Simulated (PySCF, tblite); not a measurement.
# C3H11Ge2NSe: geometry, infrared bands and NMR shifts

What infrared bands and NMR shifts should C3H11Ge2NSe (`C1[CH2][GeH2][CH2][Se][GeH2][NH]1`) show?

The runs use tblite 0.8.0 and PySCF 2.14.0, with density-fitted response routines of our own; the level of theory stands in each step. All values are computed, except where a source is named. Atoms count from 0, in the outputs and in this text.

## Step 1: The starting structure

18 atoms, charge 0, multiplicity 1; geometry from: force field or distance geometry start.

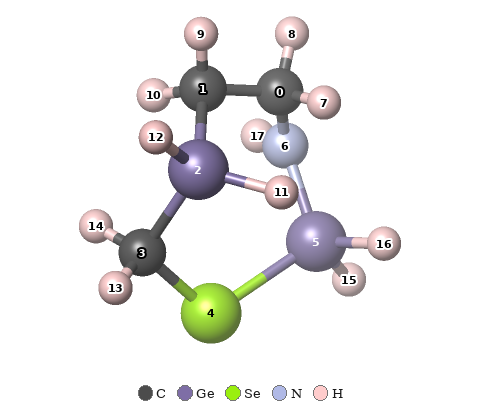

As it starts; carbon dark grey, germanium purple, selenium green, nitrogen light blue, hydrogen pink, atoms numbered.

## Step 2: Relaxing the molecule with GFN2-xTB

What the job is given:

```
{"job": {"kind": "relax", "xc": "GFN2-xTB", "basis": "xTB"}, "charge": 0, "multiplicity": 1}
C      0.804500     1.441500     0.129300
C     -0.662100     1.388300    -0.262500
Ge    -1.540100    -0.078500     0.697100
C     -1.583700    -1.556800    -0.566900
Se     0.129100    -2.502300    -0.553900
Ge     1.889700    -1.110000     0.138800
N      1.647600     0.546300    -0.550800
H      0.853100     1.273400     1.234900
H      1.158000     2.486900    -0.027000
H     -1.141600     2.322500     0.119800
H     -0.834200     1.245100    -1.332800
H     -0.690500    -0.400200     1.954500
H     -2.971600     0.394000     1.097100
H     -2.418400    -2.233400    -0.300800
H     -1.813300    -1.126300    -1.554700
H      3.225500    -1.692900    -0.407000
H      2.062900    -1.112100     1.695000
H      1.876200     0.721100    -1.521900
```

Run with:

```sh
$ OMP_NUM_THREADS=1 python probes_run.py task.json out
```

The driver reads the jobs from task.json and runs them one after another.

Output:

```text
step      E/eV     max force
  0    -597.76714    1.874
  1    -597.90313    0.846
  2    -597.99196    0.560
  3    -598.05304    0.527
  4    -598.09141    0.589
  5    -598.13092    0.527
  6    -598.16761    0.634
  7    -598.19590    0.498
  8    -598.21211    0.278
  9    -598.22407    0.242
 10    -598.23692    0.314
 11    -598.24902    0.326
 12    -598.25826    0.213
 13    -598.26504    0.171
 14    -598.27003    0.184
 15    -598.27417    0.181
 16    -598.27765    0.155
 17    -598.28073    0.161
 18    -598.28376    0.130
 19    -598.28637    0.117
 20    -598.28824    0.087
 21    -598.28966    0.096
 22    -598.29102    0.092
 23    -598.29244    0.113
 24    -598.29382    0.098
 25    -598.29502    0.102
 26    -598.29609    0.094
 27    -598.29719    0.088
 28    -598.29849    0.092
 29    -598.30006    0.126
 30    -598.30181    0.158
 31    -598.30357    0.149
 32    -598.30520    0.117
 33    -598.30673    0.103
 34    -598.30833    0.096
 35    -598.30995    0.088
 36    -598.31117    0.093
 37    -598.31194    0.069
 38    -598.31248    0.057
 39    -598.31296    0.073
 40    -598.31348    0.077
 41    -598.31398    0.058
 42    -598.31436    0.037
 43    -598.31463    0.041
 44    -598.31486    0.048
 45    -598.31507    0.043
 46    -598.31528    0.028
 47    -598.31546    0.030
 48    -598.31564    0.039
 49    -598.31587    0.049
 50    -598.31614    0.043
 51    -598.31639    0.039
 52    -598.31655    0.027
 53    -598.31666    0.025
 54    -598.31676    0.028
 55    -598.31686    0.022
 56    -598.31695    0.021
 57    -598.31702    0.020
 58    -598.31708    0.019
 59    -598.31714    0.021
 60    -598.31720    0.016
 61    -598.31724    0.019
 62    -598.31728    0.019
 63    -598.31733    0.018
 64    -598.31738    0.020
 65    -598.31743    0.016
 66    -598.31747    0.014
 67    -598.31751    0.016
 68    -598.31755    0.015
 69    -598.31760    0.016
 70    -598.31763    0.015
 71    -598.31767    0.014
 72    -598.31772    0.016
 73    -598.31778    0.020
 74    -598.31788    0.029
 75    -598.31800    0.029
 76    -598.31812    0.033
 77    -598.31827    0.034
 78    -598.31851    0.042
 79    -598.31889    0.056
 80    -598.31941    0.059
 81    -598.31994    0.048
 82    -598.32040    0.052
 83    -598.32080    0.054
 84    -598.32104    0.071
 85    -598.32130    0.067
 86    -598.32156    0.038
 87    -598.32174    0.021
 88    -598.32187    0.029
 89    -598.32202    0.028
 90    -598.32218    0.028
 91    -598.32229    0.020
 92    -598.32236    0.018
 93    -598.32240    0.017
 94    -598.32244    0.015
 95    -598.32247    0.016
 96    -598.32252    0.017
 97    -598.32256    0.014
 98    -598.32259    0.007
```

Relaxation path: (not every step is listed)

```
step  energy from step 0 (eV)  largest force (eV/Å)
   0                   0.0000                1.8744
   1                  -0.1360                0.8459
   2                  -0.2248                0.5598
   3                  -0.2859                0.5268
   4                  -0.3243                0.5895
   5                  -0.3638                0.5271
   6                  -0.4005                0.6337
   7                  -0.4288                0.4977
   8                  -0.4450                0.2782
  16                  -0.5105                0.1553
  24                  -0.5267                0.0979
  32                  -0.5381                0.1171
  40                  -0.5463                0.0768
  48                  -0.5485                0.0391
  56                  -0.5498                0.0207
  64                  -0.5502                0.0199
  72                  -0.5506                0.0161
  80                  -0.5523                0.0591
  88                  -0.5547                0.0295
  93                  -0.5553                0.0169
  94                  -0.5553                0.0149
  95                  -0.5553                0.0162
  96                  -0.5554                0.0175
  97                  -0.5554                0.0137
  98                  -0.5554                0.0073
```

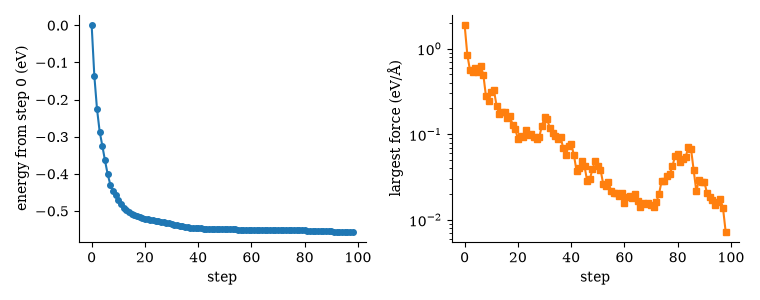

Energy and largest force along the relaxation.

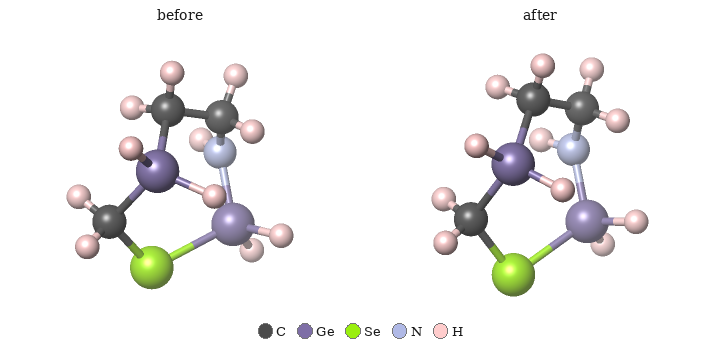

The geometry before (left) and after (right).

Distances of close pairs at the start and the end, largest changes first:

```
   bond  before (Å)  after (Å)  change (Å)
Ge5–H16       1.566      1.513      -0.052
Ge2–H12       1.560      1.510      -0.050
Ge2–H11       1.551      1.505      -0.047
Ge5–H15       1.556      1.511      -0.045
  C0–N6       1.405      1.445      +0.039
 Ge2–C3       1.945      1.984      +0.038
 C3–Se4       1.956      1.983      +0.026
 C1–Ge2       1.960      1.986      +0.026
```

The final coordinates are the input of the step that follows.

## Step 3: Harmonic vibrations with GFN2-xTB

What the job is given:

```
{"job": {"kind": "ir", "xc": "GFN2-xTB", "basis": "xTB"}, "charge": 0, "multiplicity": 1}
C      0.889090     1.527751     0.120534
C     -0.629365     1.548138    -0.053795
Ge    -1.565319    -0.053872     0.654696
C     -1.431284    -1.618120    -0.557827
Se     0.155257    -2.788219    -0.344556
Ge     1.819690    -1.190247     0.119084
N      1.562335     0.459945    -0.581994
H      1.133248     1.422404     1.182124
H      1.301794     2.484631    -0.224270
H     -1.029044     2.428638     0.453478
H     -0.872311     1.652823    -1.114676
H     -1.073964    -0.413130     2.030617
H     -3.037792     0.255186     0.780002
H     -2.283917    -2.278967    -0.395683
H     -1.459439    -1.293600    -1.599837
H      3.094362    -1.717703    -0.497141
H      2.025517    -0.929024     1.595472
H      1.392383     0.509683    -1.577885
```

Output:

```text
mode    cm-1     km/mol
  1      32.9      0.91
  2      78.7      0.11
  3     110.0      3.40
  4     121.6      0.19
  5     159.4      1.09
  6     180.4      3.72
  7     237.7      6.68
  8     278.3      2.81
  9     354.3     23.38
 10     381.8     77.17
 11     437.5     22.46
 12     475.6    153.34
 13     499.7     23.22
 14     547.0     40.56
 15     578.8      7.48
 16     599.4     66.79
 17     622.7     50.23
 18     643.7     90.27
 19     658.3     18.14
 20     685.3    323.15
 21     714.5    140.87
 22     777.1    140.65
 23     784.5    269.81
 24     830.6    137.53
 25     955.6     18.45
 26     983.9     41.44
 27    1023.4      8.00
 28    1081.0     10.32
 29    1113.2      1.92
 30    1127.8     99.73
 31    1182.9      7.42
 32    1262.0      5.47
 33    1308.2      1.84
 34    1351.9     36.13
 35    1407.7      4.01
 36    1445.2      1.99
 37    1478.7      1.40
 38    1856.4    250.14
 39    1924.1     24.42
 40    1928.1    825.75
 41    2000.1    473.90
 42    2892.7     82.95
 43    2932.4      4.29
 44    2935.0      9.51
 45    2942.1     70.20
 46    2953.9     27.92
 47    2955.6     14.89
 48    3393.4      6.64
```

Which atoms move in the most intense modes:

```
cm⁻¹  km/mol                                  atoms
 476   153.3                      H17 44 %, N6 34 %
 685   323.1            H16 46 %, H15 16 %, N6 15 %
 714   140.9  C3 20 %, H13 19 %, H14 19 %, H11 17 %
 777   140.7   C1 24 %, H9 21 %, H10 12 %, H12 10 %
 784   269.8                     H16 44 %, H15 41 %
1856   250.1                     H16 66 %, H15 33 %
1928   825.8           H15 46 %, H12 25 %, H16 23 %
2000   473.9                     H11 69 %, H12 28 %
```

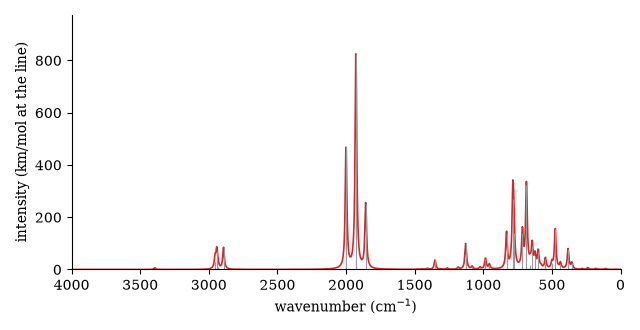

The infrared spectrum from these modes, unscaled. Lines are broadened to a width of 14 cm⁻¹ (Lorentzian).

## Step 4: NMR shieldings: PBE0/pcSseg-1

The job, as its differences from that of step 3:

```diff
@@ -1,2 +1,2 @@
-{"job": {"kind": "ir", "xc": "GFN2-xTB", "basis": "xTB"}, "charge": 0, "multiplicity": 1}
+{"job": {"kind": "nmr", "xc": "PBE0", "basis": "pcSseg-1"}, "charge": 0, "multiplicity": 1}
 C      0.889090     1.527751     0.120534
```

With the program's defaults for keys left out, this is: GIAO PBE0/pcSseg-1 NMR shielding, non-relativistic, gas phase.

Output:

```text
coarse grid: 70016 points
cycle   1  E = -6729.4143927823  dE = -1.714e+00  |g| = 1.402e+00  |ddm| = 4.201e+00
cycle   2  E = -6729.3433770030  dE =  7.102e-02  |g| = 1.368e+00  |ddm| = 1.361e+00
cycle   3  E = -6729.5299781014  dE = -1.866e-01  |g| = 2.489e-01  |ddm| = 9.866e-01
cycle   4  E = -6729.5403290937  dE = -1.035e-02  |g| = 9.161e-02  |ddm| = 2.711e-01
cycle   5  E = -6729.5420393730  dE = -1.710e-03  |g| = 2.078e-02  |ddm| = 9.309e-02
cycle   6  E = -6729.5421060966  dE = -6.672e-05  |g| = 2.965e-03  |ddm| = 1.823e-02
cycle   7  E = -6729.5421076423  dE = -1.546e-06  |g| = 1.098e-03  |ddm| = 4.426e-03
final grid: 142864 points
cycle   8  E = -6729.5421474469  dE =  6.403e-08  |g| = 1.443e-03  |ddm| = 3.421e-03
cycle   9  E = -6729.5421470298  dE =  4.170e-07  |g| = 2.061e-03  |ddm| = 3.657e-03
cycle  10  E = -6729.5421479118  dE = -8.820e-07  |g| = 1.888e-04  |ddm| = 2.040e-03
cycle  11  E = -6729.5421479187  dE = -6.848e-09  |g| = 3.380e-05  |ddm| = 1.801e-04
cycle  12  E = -6729.5421479189  dE = -2.383e-10  |g| = 6.971e-06  |ddm| = 3.682e-05
converged SCF energy = -6729.5421479189

GIAO shielding tensors (ppm)
atom      isotropic    diamagn.    paramagn.     s11        s22        s33       span
  0 C      136.925     242.653    -105.728    117.112    134.314    159.350     42.238
  1 C      155.390     251.210     -95.820    130.945    158.327    176.897     45.953
  2 Ge    1443.922    2754.739   -1310.817   1329.707   1453.743   1548.316    218.609
  3 C      175.448     249.537     -74.089    158.536    177.592    190.215     31.679
  4 Se    1878.324    2998.996   -1120.672   1579.615   1748.409   2306.946    727.331
  5 Ge    1335.931    2753.933   -1418.003   1148.348   1358.392   1501.051    352.703
  6 N      208.771     327.279    -118.508    196.244    203.205    226.863     30.619
  7 H       29.060      30.261      -1.201     24.415     28.343     34.422     10.007
  8 H       27.858      28.200      -0.342     20.970     27.235     35.369     14.399
  9 H       30.194      30.401      -0.207     23.626     28.181     38.776     15.149
 10 H       30.529      31.753      -1.224     26.390     28.541     36.657     10.268
 11 H       27.652      29.515      -1.864     21.321     24.007     37.627     16.306
 12 H       27.314      29.219      -1.905     19.529     22.031     40.382     20.853
 13 H       29.880      29.446       0.434     21.790     28.464     39.387     17.597
 14 H       29.648      30.861      -1.213     23.132     27.963     37.851     14.719
 15 H       26.157      27.366      -1.209     18.198     21.112     39.162     20.964
 16 H       26.296      28.373      -2.077     20.369     21.216     37.303     16.934
 17 H       31.523      34.337      -2.814     23.855     30.241     40.475     16.620
```

Wall time 2.6 min (1 thread of Arm Neoverse N1, shared host); peak memory 1.1 GiB.

The references, computed at this level on geometries of the same kind, shield at (ppm): ¹H TMS 31.72, ¹³C TMS 186.9, ¹⁵N NH3 267.7, ⁷⁷Se Me2Se 1758, ⁷³Ge GeMe4 1331. Their shielding less the atom's gives the shift. The references are single molecules in the gas phase, so shifts against H2O, NH3, PH3, H3PO4 or CFCl3 are not on the usual liquid scales and can be off by tens of ppm. Atoms listed in one row are averaged.

```
   atoms                                                    environment  σ (ppm)  δ (ppm)
      C0                                            sp3 CH2 bonded to N    136.9     50.0
      C1                                           sp3 CH2 bonded to Ge    155.4     31.5
      C3                                    sp3 CH2 bonded to Ge and Se    175.4     11.5
H15, H16  hydrogen on a germanium bonded to N, Se, in a 7-membered ring    26.23     5.49
H11, H12    hydrogen on a germanium bonded to 2 C, in a 7-membered ring    27.48     4.23
  H7, H8                             hydrogen on an sp3 CH2 bonded to N    28.46     3.26
H13, H14                     hydrogen on an sp3 CH2 bonded to Ge and Se    29.76     1.95
 H9, H10                            hydrogen on an sp3 CH2 bonded to Ge    30.36     1.36
     H17   hydrogen on a nitrogen bonded to C, Ge, in a 7-membered ring    31.52     0.19
     Ge5           germanium bonded to N, Se, 2 H, in a 7-membered ring     1336       -5
     Ge2             germanium bonded to 2 C, 2 H, in a 7-membered ring     1444     -113
     Se4                 selenium bonded to C, Ge, in a 7-membered ring     1878     -120
      N6              nitrogen bonded to C, Ge, H, in a 7-membered ring    208.8     59.0
```

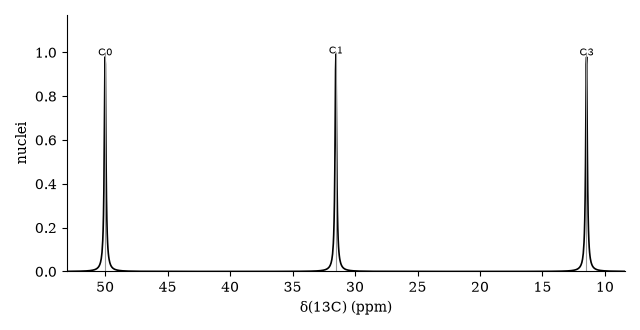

¹³C lines at the computed shifts, without couplings. Lines are broadened to a width of 0.15 ppm (Lorentzian).

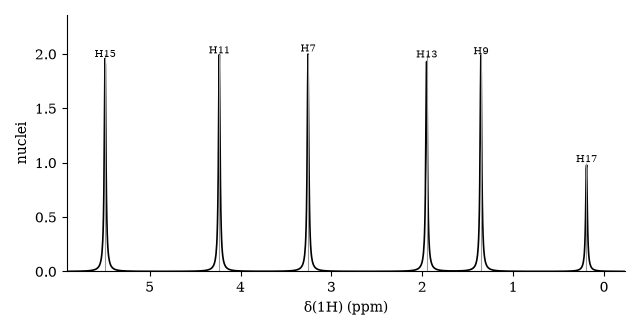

¹H lines at the computed shifts, without couplings. Lines are broadened to a width of 0.02 ppm (Lorentzian).

The run also stored atomic charges by several schemes (e):

```
atoms  Mulliken    IAO  Hirshfeld  ESP fit
   C0      0.02  -0.13      -0.03     0.26
   C1     -0.48  -0.51      -0.15    -0.39
  Ge2      0.40   0.61       0.33     0.45
   C3     -0.52  -0.61      -0.17    -0.62
  Se4     -0.32  -0.12      -0.09    -0.18
  Ge5      0.58   0.62       0.32     0.31
   N6     -0.72  -0.63      -0.24    -0.77
```

ESP fit charges:

C0 0.26; C1 -0.39; Ge2 0.45; C3 -0.62; Se4 -0.18; Ge5 0.31; N6 -0.77; H7 0.05; H8 0.02; H9 0.09; H10 0.12; H11 -0.08; H12 -0.11; H13 0.27; H14 0.22; H15 -0.01; H16 -0.01; H17 0.39

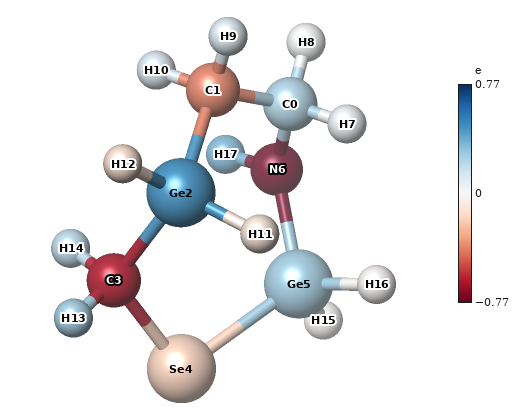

ESP fit charges, as colours on the atoms.

Mayer bond orders: C0–C1 1.02, C1–Ge2 0.94, Ge2–C3 0.89, C3–Se4 0.98, Se4–Ge5 0.93, Ge5–N6 0.91, N6–C0 0.97.

Ring of atoms C0, C1, Ge2, C3, Se4, Ge5, N6: NICS(0) -2.9, NICS(1) -2.2, NICS(1)zz 4.3 ppm (means of both faces).

Orbitals, density, ELF and potential are computed afterwards from the orbital file.

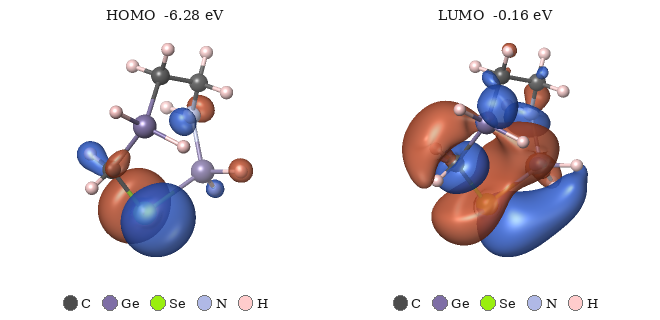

Frontier orbitals at PBE0/pcSseg-1; each surface holds 70 % of the orbital's density, blue and red mark the sign.

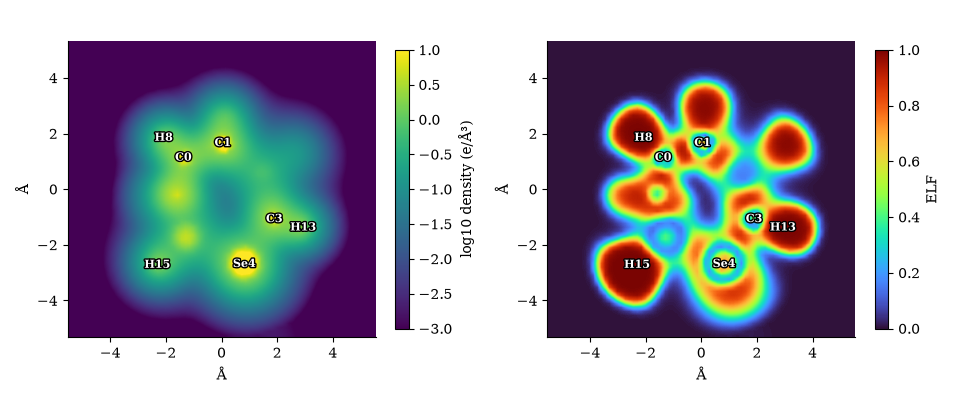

Density (left) and ELF (right) in a plane through or near 7 of the atoms.

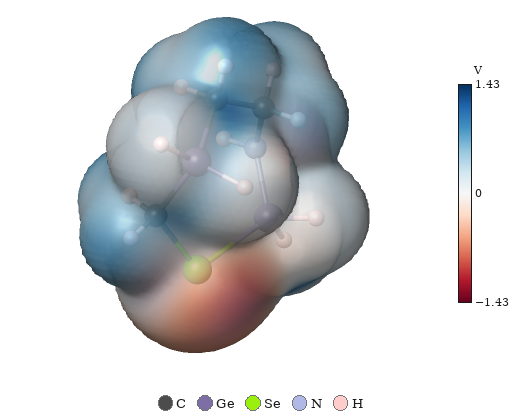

The potential that a unit positive charge feels on the 0.002 e/bohr³ surface, from -1.02 V near N6 to 1.43 V near H17.

## Step 5: Summary of results

```
                                                              quantity                                   value
                             strongest single infrared mode (GFN2-xTB)                   1928 cm⁻¹, 826 km/mol
                                          zero-point energy (GFN2-xTB)                           78.9 kcal/mol
                                ¹³C shifts against TMS (PBE0/pcSseg-1)                    50.0, 31.5, 11.5 ppm
¹H shifts against TMS (PBE0/pcSseg-1, means over atoms taken as alike)  5.49, 4.23, 3.26, 1.95, 1.36, 0.19 ppm
                             ⁷³Ge shifts against GeMe4 (PBE0/pcSseg-1)                            -5, -113 ppm
                             ⁷⁷Se shifts against Me2Se (PBE0/pcSseg-1)                                -120 ppm
                                ¹⁵N shifts against NH3 (PBE0/pcSseg-1)                                59.0 ppm
                                 surface potential, least and greatest                      -1.02 V and 1.43 V
```

The optimisation took 98 steps and gained 0.555 eV; among the close pairs (by a distance rule), Ge5–H16 changed most, from 1.566 to 1.513 Å. All 48 modes are real, so the xTB geometry is a minimum. The strongest single mode, at 1928 cm⁻¹, has its largest shares on H15, H12 and H16 (the list is cut at 3 atoms). GFN2-xTB is a fitted tight-binding method: band positions and strengths are rough. Its intensities can rank the bands wrongly. At PBE0/pcSseg-1: The largest span, 727 ppm, is at Se4, where the paramagnetic term is -1121 ppm. Spin-orbit coupling is left out, which matters for shieldings and couplings at and beside the heavy atoms.
